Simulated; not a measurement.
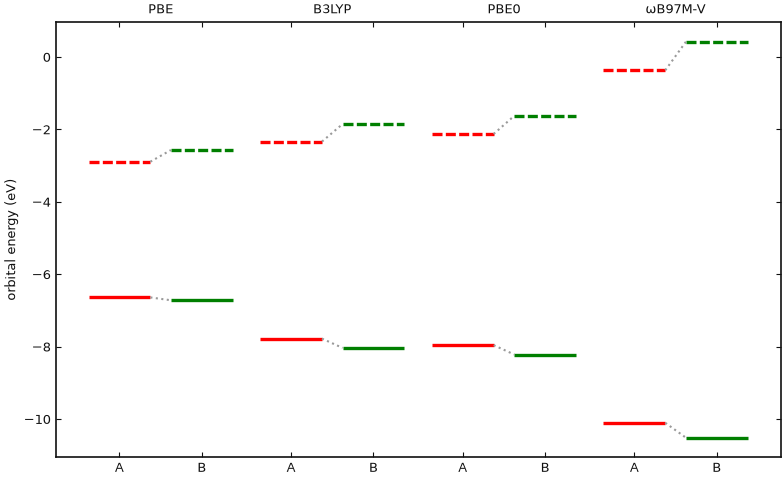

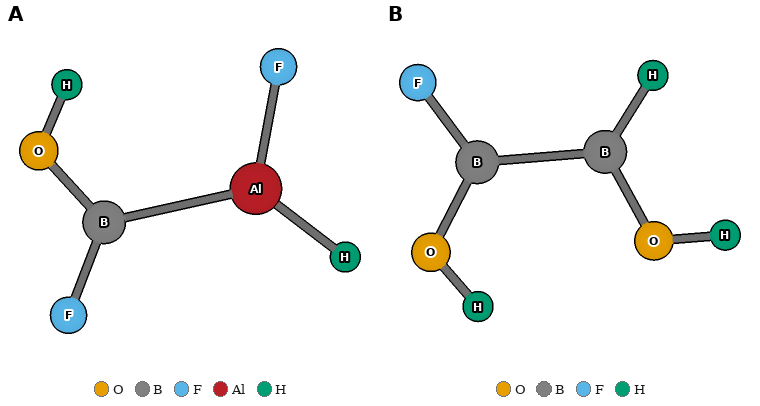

One change: A, AlBH₂OF₂ (SMILES O[B](F)[AlH][F]), becomes B, B₂H₃O₂F (SMILES OBB(O)F). AlHF (bound through Al) on B is replaced by BH₂O (bound through B). HOMO (solid) and LUMO (dashed) computed in def2-TZVPP at PBE0-D4/def2-TZVP geometries, both minima by their frequencies, gas phase. Empty levels above zero depend strongly on the basis.

What does the change do to HOMO and LUMO?

Answer. PBE: the HOMO falls by 0.08 eV, the LUMO rises by 0.32 eV, and the separation goes from 3.75 to 4.15 eV. B3LYP: the HOMO falls by 0.26 eV, the LUMO rises by 0.48 eV, and the separation goes from 5.44 to 6.18 eV. PBE0: the HOMO falls by 0.26 eV, the LUMO rises by 0.50 eV, and the separation goes from 5.83 to 6.59 eV. ωB97M-V: the HOMO falls by 0.41 eV, the LUMO rises by 0.79 eV, and the separation goes from 9.74 to 10.93 eV.

Do the functionals agree on the effect?

Answer. They agree on the direction for both levels; the HOMO shift lies between −0.41 and −0.08 eV and the LUMO shift between 0.32 and 0.79 eV, while the separations themselves differ by up to 6.8 eV between functionals.

Known limits of this run: one conformer of each flexible molecule.
